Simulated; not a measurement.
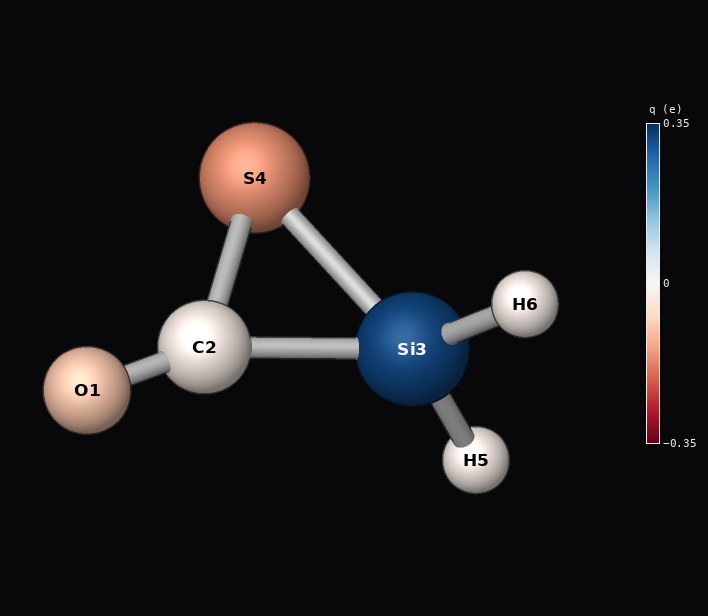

Atoms are coloured by their Mulliken charges. The geometry was computed by an optimisation with PBE-D4/def2-SVP. No frequency run is at hand to confirm it as a minimum. Level of theory: RKS PBE-D4/def2-SVP.

Give the Mulliken charges atom by atom.

| atom | value (e) |
| --- | --- |
| O1 | −0.10 |
| C2 | −0.02 |
| Si3 | 0.32 |
| S4 | −0.16 |
| H5 | −0.02 |
| H6 | −0.02 |

Mulliken values depend strongly on the basis set and can even reverse the polarity of a bond.

Time and hardware: the run behind this (6 atoms in its input) needed 12 s of wall time on 2 threads of AMD EPYC 7R43. The host was shared, and the program was a development build.
